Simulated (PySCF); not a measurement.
**C4H9BO2Si (SMILES C[SiH2]C1=CO[BH2-][O+]=C1): density, localisation and related maps**

Input

```
{"job": {"kind": "uv", "xc": "CAM-B3LYP", "basis": "def2-SVPD", "nstates": 8, "ntriplets": 3}, "charge": 0, "multiplicity": 1}
C     -2.773923     0.445943     0.214266
Si    -1.557733    -1.012243     0.182596
C      0.200887    -0.360084     0.255399
C      1.084498    -0.433346    -0.820825
O      2.271651    -0.014096    -0.843325
B      2.902164     0.673664     0.382842
O      1.892047     0.685761     1.545439
C      0.729826     0.221664     1.407702
H     -2.653381     1.043213     1.114360
H     -3.803039     0.100639     0.187187
H     -2.626731     1.105920    -0.636719
H     -1.785489    -1.879139     1.346056
H     -1.700095    -1.781827    -1.058083
H      0.742611    -0.901727    -1.747324
H      3.132863     1.803029     0.089682
H      3.838186     0.025469     0.722454
H      0.098660     0.289190     2.297844
```

Launched as:

```sh
OMP_NUM_THREADS=1 python probes_run.py task.json out
```

Geometry: GFN2-xTB.

Method: PySCF, CAM-B3LYP/def2-SVPD, SCF density, gas phase.

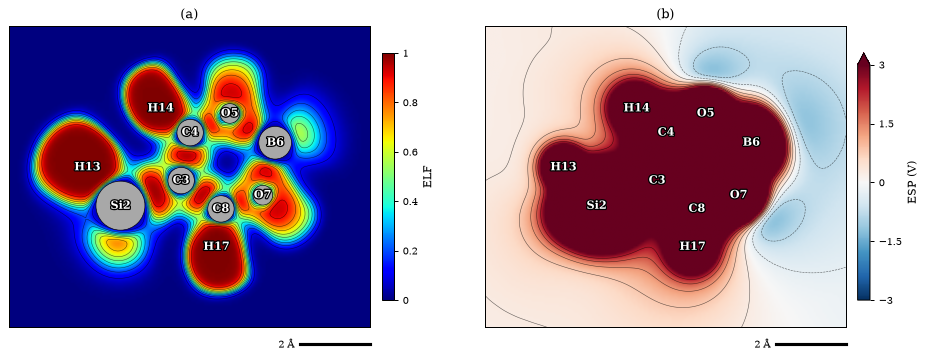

Figure 1. (a) electron localisation function; (b) molecular electrostatic potential on the plane of atoms O5, B6 and O7. Grey discs cover the atomic cores in the ELF map.

Question: Read the bonding off the picture.

Answer:
- Atoms in the plane: Si, C, O, B and H.
- C–O (1.26 Å): the ELF peaks at about 0.90 between the atoms; a short, strongly polar bond.
- C–C (1.39 Å): the ELF peaks at about 0.95 between the atoms (a covalent bond).
- B–O (1.54 Å): the ELF peaks at about 0.90 between the atoms, as expected for a polar covalent bond.
- C–Si (1.88 Å): the ELF peaks at about 0.95 between the atoms (a shared electron pair).
- C–H (1.09 Å): the ELF climbs to about 1 towards the hydrogen, as it does in any bond to H (a covalent bond by its length).
- The ELF also peaks beside O7 and O5, away from the bonds: lone-pair regions.
- In this plane, outside the dense part of the molecule, the potential is most negative (−1.2 V) near O5.

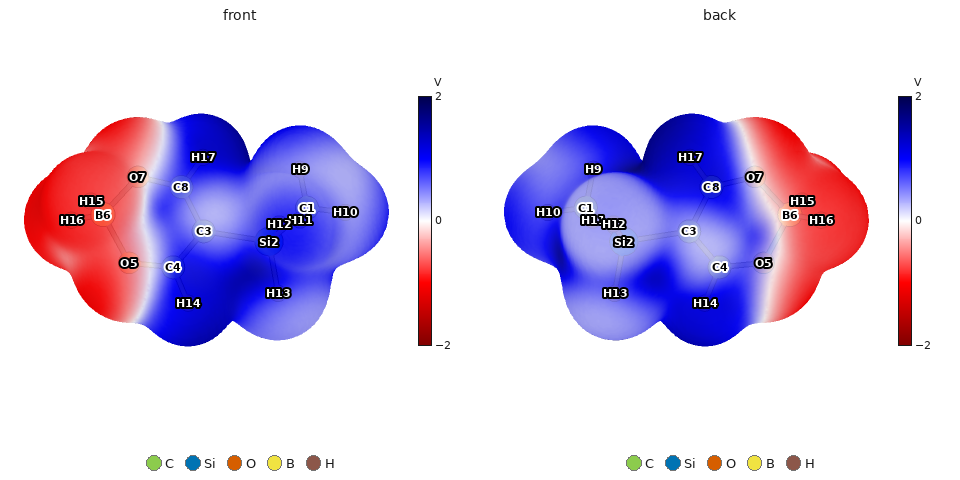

Figure 2. The electrostatic potential painted on the density surface at 0.002 e/bohr³, seen from the front and from behind; red is negative and blue positive.

Question: Which sites attract a positive test charge, and which a negative one?

Answer: A positive charge is drawn to the negative regions and a negative charge to the positive ones. The most negative region (about −1.2 V) lies over H15, the most positive (about +1.6 V) over Si2 and H17.

Cost: the TDDFT CAM-B3LYP/def2-SVPD run behind this (17 atoms in its input) took 73 s on one thread of Arm Neoverse V2, with a peak memory of 1.1 GiB. The host was shared with other jobs.
